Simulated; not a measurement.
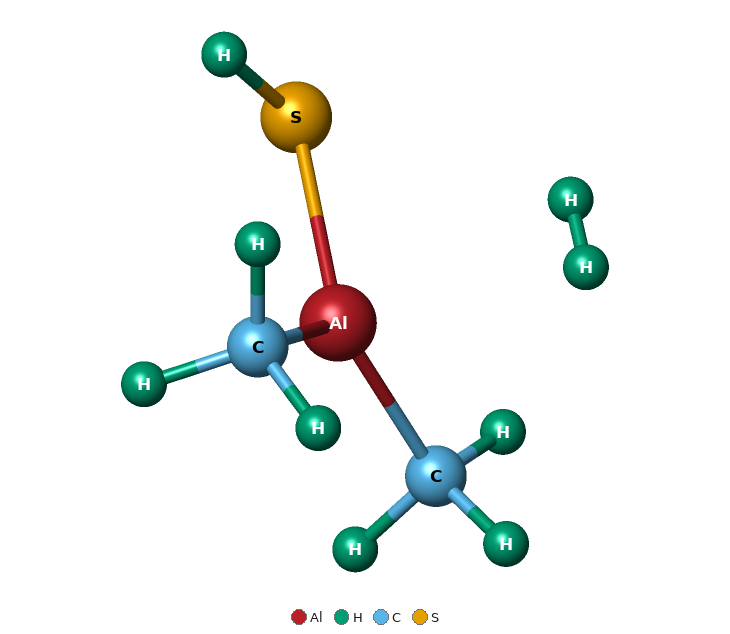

Harmonic vibrations computed with RKS PBE0-D4/def2-TZVP at a stationary point of the same level.

Question: How many imaginary frequencies does it have?

Answer: A minimum: no imaginary frequency, and the lowest mode lies at 62 cm⁻¹.

Question: List the wavenumbers.

Answer: 33 modes: 62, 65, 131, 151, 155, 163, 167, 190, 203, 281, 432, 515, 583, 594, 602, 647, 687, 734, 746, 1219, 1222, 1437, 1439, 1444, 1448, 2713, 3035, 3036, 3111, 3112, 3126, 3128, 4313 cm⁻¹.

Timing: the PBE0-D4/def2-TZVP vibrational analysis behind this (13 atoms in its input) took 2.6 min of wall time on 4 threads of Arm Neoverse V1. The host was shared with other jobs. The program was a development build.
